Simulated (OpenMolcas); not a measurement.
# A workflow on BH3 (SMILES [H]B([H])[H])

Aim: the energy (UHF/3-21G), then a single-point energy (CASSCF(2,2)/3-21G), then a single-point energy (CASPT2(2,2)/3-21G), then a single-point energy (SC-NEVPT2(2,2)/3-21G), then the energy (MRCI(2,2)/3-21G) of BH3. 

The results are computed with OpenMolcas 26.06.

## 1. The structure to begin with

BH3 has 4 atoms, charge 0, and is taken as a singlet. SMILES: `[H]B([H])[H]`. The B1–H4 distance was set to 2.912 Å, away from the relaxed value. At this shape a bond of the SMILES string is far longer than usual.

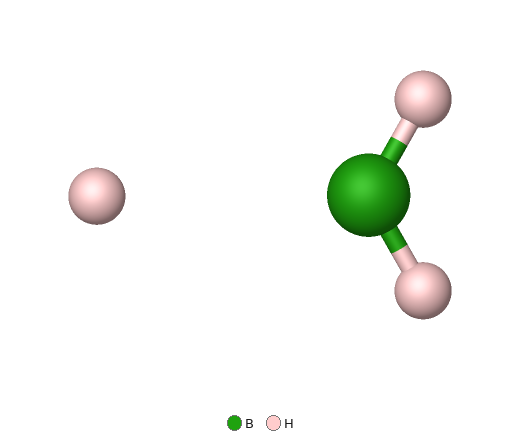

Viewed from a chosen angle; boron green, hydrogen pink.

## 2. A single-point energy at UHF/3-21G (run 1)

step1.input

```
&GATEWAY
  BasLib=$CurrDir
  Coord
  4
  angstrom
  B        0.913050       1.489755      -0.010655
  H        2.076860       1.459405       0.006025
  H        0.357650       2.513135      -0.027905
  H       -0.608600      -0.993120       0.004770
  Basis=3-21G
  Group=NoSym

&SEWARD

&SCF
  UHF
  Scramble=0.25
  PrOrbitals=1 1
```

The basis set 3-21G is read from a file made from the Basis Set Exchange's data (not shown).

On the command line:

```bash
$ export MOLCAS_MEM=1860
$ pymolcas step1.input > step1.log
```

Log, shortened:

```text
--- Start Module: gateway ---
[...]
--- Stop Module: gateway /rc=_RC_ALL_IS_WELL_ ---
--- Start Module: seward ---
[...]
      Basis functions           15
--- Stop Module: seward /rc=_RC_ALL_IS_WELL_ ---
--- Start Module: scf ---
[...]
       Convergence after  15 Iterations
[...]
::    Total SCF energy                                -26.0997365306
[...]
      Total spin, S                                     0.5913622913
[...]
      Total electronic charge=    8.000000
      Total            charge=   -0.000000
[...]
      Dipole Moment (debye):
      Origin of the operator (angstrom)=    0.8475    1.3828   -0.0096
                   X=  1.7486E-01               Y=  2.8491E-01               Z= -1.0973E-03           Total=  3.3430E-01
      Quadrupole Moment (debye*angstrom):
[...]
--- Stop Module: scf /rc=_RC_ALL_IS_WELL_ ---
[...]
```

It took 1.8 s on 1 thread of Arm Neoverse V2, shared host; peak memory 0.37 GiB.

## 3. A single-point energy at CASSCF(2,2)/3-21G (run 2)

step2.input

```
&GATEWAY
BasLib=$CurrDir
Coord
4
angstrom
B        0.913050       1.489755      -0.010655
H        2.076860       1.459405       0.006025
H        0.357650       2.513135      -0.027905
H       -0.608600      -0.993120       0.004770
Basis=3-21G
Group=NoSym
&SEWARD
&RASSCF
FileOrb=$CurrDir/step1.UnaOrb
Spin=1
Nactel=2 0 0
Inactive=3
Ras2=2
OrbListing=Nothing
```

The basis set 3-21G is read from a file made from the Basis Set Exchange's data (not shown).

On the command line:

```bash
$ export MOLCAS_MEM=1860
$ pymolcas step2.input > step2.log
```

Log, shortened:

```text
--- Start Module: gateway ---
[...]
--- Stop Module: gateway /rc=_RC_ALL_IS_WELL_ ---
--- Start Module: seward ---
[...]
      Basis functions           15
--- Stop Module: seward /rc=_RC_ALL_IS_WELL_ ---
--- Start Module: rasscf ---
[...]
      Number of active orbitals                  2
[...]
      Spin quantum number                      0.0
[...]
      Active orbitals                            2
[...]
      Number of CSFs                             3
[...]
      Number of root(s) required                 1
[...]
      Convergence after  8 iterations
[...]
      printout of CI-coefficients larger than  0.05 for root  1
      energy=     -26.107380
      conf/sym  11     Coeff  Weight
             1  20  -0.85473 0.73057
             3  02   0.51907 0.26943
      Natural orbitals and occupation numbers for root  1
      sym 1:   1.461136   0.538864
      ************************************************************************************************************************
      *                                                    Final results                                                     *
[...]
::    RASSCF root number  1 Total energy:    -26.10738031
[...]
      Total electronic charge=    8.000000
      Total            charge=   -0.000000
[...]
      Dipole Moment (debye):
      Origin of the operator (angstrom)=    0.8475    1.3828   -0.0096
                   X=  2.8008E-01               Y=  4.5661E-01               Z= -2.7681E-03           Total=  5.3567E-01
      Quadrupole Moment (debye*angstrom):
[...]
--- Stop Module: rasscf /rc=_RC_ALL_IS_WELL_ ---
[...]
```

Run time: 1.7 s. Hardware: 1 thread of Arm Neoverse V2, shared host; peak memory 0.37 GiB.

## 4. The energy at CASPT2(2,2)/3-21G (run 3)

step3.inp

```
>>> EXPORT MOLCAS_PRINT=2
&gateway
baslib = $CurrDir
coord
4
angstrom
B        0.913050       1.489755      -0.010655
H        2.076860       1.459405       0.006025
H        0.357650       2.513135      -0.027905
H       -0.608600      -0.993120       0.004770
basis = 3-21G
group = NoSym
&seward
&rasscf
fileorb = $CurrDir/step2.RasOrb
spin = 1
nactel = 2 0 0
inactive = 3
ras2 = 2
orblisting = Nothing
&caspt2
imaginary = 0.1
frozen = 1
```

The basis set 3-21G is read from a file made from the Basis Set Exchange's data (not shown).

On the command line:

```bash
$ export MOLCAS_MEM=1860
$ pymolcas step3.inp > step3.log
```

Log, shortened:

```text
--- Start Module: gateway ---
[...]
--- Stop Module: gateway /rc=_RC_ALL_IS_WELL_ ---
[...]
      Basis functions           15
[...]
--- Start Module: rasscf ---
[...]
      Number of active orbitals                  2
[...]
      Spin quantum number                      0.0
[...]
      Active orbitals                            2
[...]
      Number of CSFs                             3
[...]
      Number of root(s) required                 1
[...]
      Convergence after  4 iterations
[...]
      printout of CI-coefficients larger than  0.05 for root  1
      energy=     -26.107380
      conf/sym  11     Coeff  Weight
             1  20  -0.85473 0.73057
             3  02   0.51907 0.26943
      Natural orbitals and occupation numbers for root  1
      sym 1:   1.461136   0.538864
      ************************************************************************************************************************
      *                                                    Final results                                                     *
[...]
::    RASSCF root number  1 Total energy:    -26.10738031
[...]
      Total electronic charge=    8.000000
      Total            charge=   -0.000000
[...]
      Dipole Moment (debye):
      Origin of the operator (angstrom)=    0.8475    1.3828   -0.0096
                   X=  2.8008E-01               Y=  4.5660E-01               Z= -2.8214E-03           Total=  5.3567E-01
      Quadrupole Moment (debye*angstrom):
[...]
--- Stop Module: rasscf /rc=_RC_ALL_IS_WELL_ ---
--- Start Module: caspt2 ---
[...]
 ###    WARNING: User changed nr of frozen orbitals.                         ###
 ###############################################################################
[...]
      E2 (Variational):          -0.0396779188
      Total energy:             -26.1470582266
[...]
      Reference weight:           0.98302
[...]
::    CASPT2 Root  1     Total energy:    -26.14705823
[...]
--- Stop Module: caspt2 /rc=_RC_ALL_IS_WELL_ ---
[...]
```

Run time: 1.8 s. Hardware: 1 thread of Arm Neoverse V2, shared host; peak memory 0.37 GiB.

## 5. The energy at SC-NEVPT2(2,2)/3-21G (run 4)

step4.inp

```
* BH3 NEVPT2
>>> EXPORT MOLCAS_PRINT=2

&GATEWAY
  BasLib=$CurrDir
  Coord
  4
  angstrom
  B        0.913050       1.489755      -0.010655
  H        2.076860       1.459405       0.006025
  H        0.357650       2.513135      -0.027905
  H       -0.608600      -0.993120       0.004770
  Basis=3-21G
  Group=NoSym

&SEWARD

&RASSCF
  FileOrb=$CurrDir/step2.RasOrb
  Spin=1
  Nactel=2 0 0
  Inactive=3
  Ras2=2
  OrbListing=Nothing

&CASPT2
  SC-NEVPT2
  Frozen=1
```

The basis set 3-21G is read from a file made from the Basis Set Exchange's data (not shown).

On the command line:

```bash
$ export MOLCAS_MEM=1860
$ pymolcas step4.inp > step4.log
```

Log, shortened:

```text
--- Start Module: gateway ---
[...]
--- Stop Module: gateway /rc=_RC_ALL_IS_WELL_ ---
[...]
      Basis functions           15
[...]
--- Start Module: rasscf ---
[...]
      Number of active orbitals                  2
[...]
      Spin quantum number                      0.0
[...]
      Active orbitals                            2
[...]
      Number of CSFs                             3
[...]
      Number of root(s) required                 1
[...]
      Convergence after  4 iterations
[...]
      printout of CI-coefficients larger than  0.05 for root  1
      energy=     -26.107380
      conf/sym  11     Coeff  Weight
             1  20  -0.85473 0.73057
             3  02   0.51907 0.26943
      Natural orbitals and occupation numbers for root  1
      sym 1:   1.461136   0.538864
      ************************************************************************************************************************
      *                                                    Final results                                                     *
[...]
::    RASSCF root number  1 Total energy:    -26.10738031
[...]
      Total electronic charge=    8.000000
      Total            charge=   -0.000000
[...]
      Dipole Moment (debye):
      Origin of the operator (angstrom)=    0.8475    1.3828   -0.0096
                   X=  2.8008E-01               Y=  4.5660E-01               Z= -2.8214E-03           Total=  5.3567E-01
      Quadrupole Moment (debye*angstrom):
[...]
--- Stop Module: rasscf /rc=_RC_ALL_IS_WELL_ ---
--- Start Module: caspt2 ---
[...]
 ###    WARNING: User changed nr of frozen orbitals.                         ###
 ###############################################################################
[...]
      E2 (Variational):          -0.0391213469
[...]
      E2 (Variational):          -0.0391077187
      Total energy:             -26.1464880265
[...]
      Reference weight:           0.98354
[...]
::    SC-NEVPT2 Root  1     Total energy:    -26.14648803
[...]
--- Stop Module: caspt2 /rc=_RC_ALL_IS_WELL_ ---
[...]
```

Run time: 1.8 s. Hardware: 1 thread of Arm Neoverse V2, shared host; peak memory 0.37 GiB.

## 6. A single-point energy at MRCI(2,2)/3-21G (run 5)

step5.inp

```
&GATEWAY
 BasLib
 $CurrDir
 Coord
 4
 angstrom
 B        0.913050       1.489755      -0.010655
 H        2.076860       1.459405       0.006025
 H        0.357650       2.513135      -0.027905
 H       -0.608600      -0.993120       0.004770
 Basis
 3-21G
 Group
 NoSym

&SEWARD

&RASSCF
 FileOrb
 $CurrDir/step2.RasOrb
 Spin
 1
 Nactel
 2 0 0
 Inactive
 3
 Ras2
 2
 OrbListing
 Nothing

&MOTRA
 LumOrb
 Frozen
 1

&GUGA
 Electrons
 6
 Spin
 1
 Inactive
 2
 Active
 2
 CIAll
 1

&MRCI
 SDCI
```

The basis set 3-21G is read from a file made from the Basis Set Exchange's data (not shown).

On the command line:

```bash
$ export MOLCAS_MEM=1860
$ pymolcas step5.inp > step5.log
```

Log, shortened:

```text
--- Start Module: gateway ---
[...]
--- Stop Module: gateway /rc=_RC_ALL_IS_WELL_ ---
[...]
      Basis functions           15
[...]
      Number of active orbitals                  2
[...]
      Spin quantum number                      0.0
[...]
      Active orbitals                            2
[...]
      Number of CSFs                             3
[...]
      Number of root(s) required                 1
[...]
      Convergence after  4 iterations
[...]
      printout of CI-coefficients larger than  0.05 for root  1
      energy=     -26.107380
      conf/sym  11     Coeff  Weight
             1  20  -0.85473 0.73057
             3  02   0.51907 0.26943
      Natural orbitals and occupation numbers for root  1
      sym 1:   1.461136   0.538864
      ************************************************************************************************************************
      *                                                    Final results                                                     *
[...]
::    RASSCF root number  1 Total energy:    -26.10738031
[...]
      Dipole Moment (debye):
      Origin of the operator (angstrom)=    0.8475    1.3828   -0.0096
                   X=  2.8008E-01               Y=  4.5660E-01               Z= -2.8214E-03           Total=  5.3567E-01
      Quadrupole Moment (debye*angstrom):
[...]
      *** WARNING: Default frozen orbitals is overwritten by user input.
      *** Default values:   1
[...]
--- Start Module: guga ---
[...]
--- Stop Module: guga /rc=_RC_ALL_IS_WELL_ ---
--- Start Module: mrci ---
[...]
       (But an ACPF correction will be computed)
       USE THE DEFAULT ACPF G-VALUE GFAC=  0.33333333333333331
[...]
                      CI ENERGY:   -26.15942405
[...]
                ACPF CORRECTION:    -0.00109525
[...]
      Total electronic charge=    8.000000
      Total            charge=    0.000000
[...]
     ACPF CORRECTION:     -0.00109525
[...]
  CI State   1     Total energy:    -26.15942405     QDav:     -0.00166034     QACPF:     -0.00109525
[...]
--- Stop Module: mrci /rc=_RC_ALL_IS_WELL_ ---
[...]
```

Wall time 1.8 s (1 thread of Arm Neoverse V2, shared host); peak memory 0.37 GiB.

## 7. Summary of results

| quantity | value |
| --- | --- |
| run 1, UHF/3-21G: total energy | -26.09974 Eh |
| run 1, UHF/3-21G: dipole moment | 0.33 D |
| run 1, UHF/3-21G: HOMO energy | -9.75 eV |
| run 1, UHF/3-21G: LUMO energy | 1.64 eV |
| run 1, UHF/3-21G: HOMO–LUMO gap | 11.39 eV |
| run 1, UHF/3-21G: ⟨S²⟩ | 0.941 |
| run 2, CASSCF(2,2)/3-21G: total energy | -26.10738 Eh |
| run 2, CASSCF(2,2)/3-21G: dipole moment (CASSCF density) | 0.54 D |
| run 3, CASPT2(2,2)/3-21G: total energy | -26.14706 Eh |
| run 3, CASPT2(2,2)/3-21G: dipole moment (CASSCF density) | 0.54 D |
| run 4, SC-NEVPT2(2,2)/3-21G: total energy | -26.14649 Eh |
| run 4, SC-NEVPT2(2,2)/3-21G: dipole moment (CASSCF density) | 0.54 D |
| run 5, MRCI(2,2)/3-21G: total energy | -26.15942 Eh |
| run 5, MRCI(2,2)/3-21G: dipole moment (CASSCF density) | 0.54 D |

What this shows: ⟨S²⟩ (run 1, UHF/3-21G) is 0.94 where a pure singlet has 0.00: the reference is spin-contaminated. Mulliken charges (run 1, UHF/3-21G) run from -0.04 on H2 to +0.09 on B1. Mulliken charges (run 2, CASSCF(2,2)/3-21G) run from -0.04 on H2 to +0.10 on B1. Mulliken charges (run 4, SC-NEVPT2(2,2)/3-21G) of the CASSCF density run from -0.04 on H2 to +0.10 on B1.
